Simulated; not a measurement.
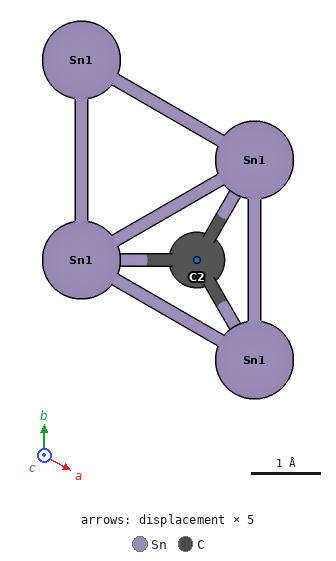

This is a relaxation of crystalline SnC$_{2}$ (a generated structure, set up in P-6m2) (coarse preliminary run). The starting structure is drawn; blue arrows show the displacements (the part carried along by the change of the cell is left out), magnified 5 times.

Style: ball-and-stick. Shown: the cell of the calculation, along the c axis.

Computed with DFT PBE, scalar-relativistic, plane waves, PAW. Settings: plane-wave cutoff 420 eV; k-point mesh 6 × 6 × 4; occupations gaussian; smearing width 0.1 eV; no spin polarisation; cell and atoms relaxed; force threshold 0.04 eV/Å; at most 70 steps.

### Which element moves most?

Carbon: up to 0.27 Å, against 0.00 Å for tin.

### What did the optimiser do to the structure, and how much energy did it gain?

After 7 accepted moves (10 points after the start) the energy has fallen by 1901 meV per atom. The largest force component goes from 6.1 to 0.0088 eV/Å. The pressure goes from 44.97 to 0.19 GPa. The line search rejected the trial step at point 4 of the run, counted from 0. At 2 points the geometry stayed and the basis and grid were re-selected for the new cell (energy shift of 19.0 meV per atom at most each time). The largest moves relative to the cell, 0.27 Å, are those of C atoms. Sn stays in place. The volume changes by +17.4 %, with a = b 2.928 → 3.344 Å (+14.2 %), c 4.616 → 4.154 Å (−10.0 %). Some distances before and after: C–C 2.077 → 1.322 Å, Sn–Sn 2.928 → 3.344 Å, C–Sn 2.114 → 2.394 Å. New near contacts form: C–C (2.08 → 1.32 Å). The space group stays P-6m2 (No. 187). Cost: 11 s on 1 thread of AMD EPYC 7R43 64-Core Processor (Zen 3), on a shared host, peak memory 0.36 GiB.
